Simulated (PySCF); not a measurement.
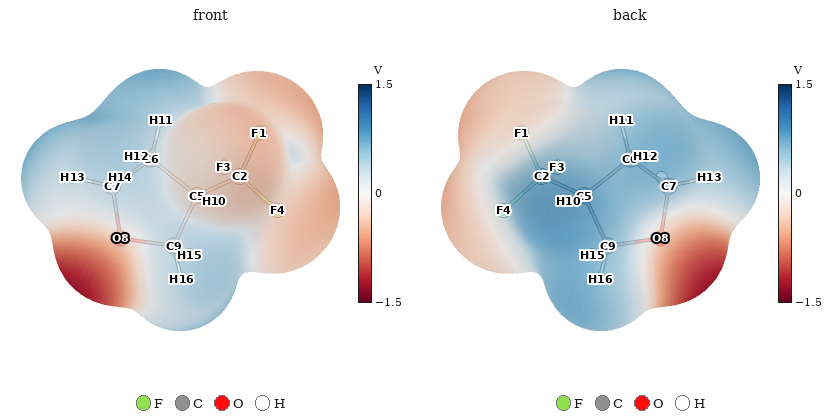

C$_{5}$H$_{7}$F$_{3}$O. The electrostatic potential painted on the density surface at 0.001 e/bohr³, seen from the front and from behind; red is negative and blue positive.

Geometry: PBE0-D3(BJ)/def2-SVP.

Theory: PBE0/pcSseg-1, SCF density, gas phase, non-relativistic (PySCF).

```tsv
atom	x (Å)	y (Å)	z (Å)
F	-2.0790	-0.7949	1.4747
C	-1.4120	0.2487	0.9726
F	-0.5698	0.6734	1.9245
F	-2.2987	1.2288	0.7630
C	-0.6871	-0.1141	-0.2991
C	0.4058	-1.1721	-0.0759
C	1.6817	-0.3398	-0.1458
O	1.4036	0.6378	-1.1156
C	0.0959	1.0884	-0.8826
H	-1.4605	-0.4710	-0.9936
H	0.2855	-1.7239	0.8669
H	0.3866	-1.9011	-0.8981
H	2.5671	-0.9068	-0.4656
H	1.8981	0.1227	0.8376
H	0.0908	1.9323	-0.1665
H	-0.3237	1.4484	-1.8321
```

Which sites attract a positive test charge, and which a negative one?

A positive charge is drawn to the negative regions and a negative charge to the positive ones. The most negative region (about −1.3 V) lies over O8, the most positive (about +0.9 V) over H10. O8 is a likely acceptor of a hydrogen bond.

Cost: the PBE0/pcSseg-1 NMR shielding run behind this (16 atoms in its input) needed 32 s of wall time on one thread of Arm Neoverse V1, with a peak memory of 1 GiB. The host was shared with other jobs.
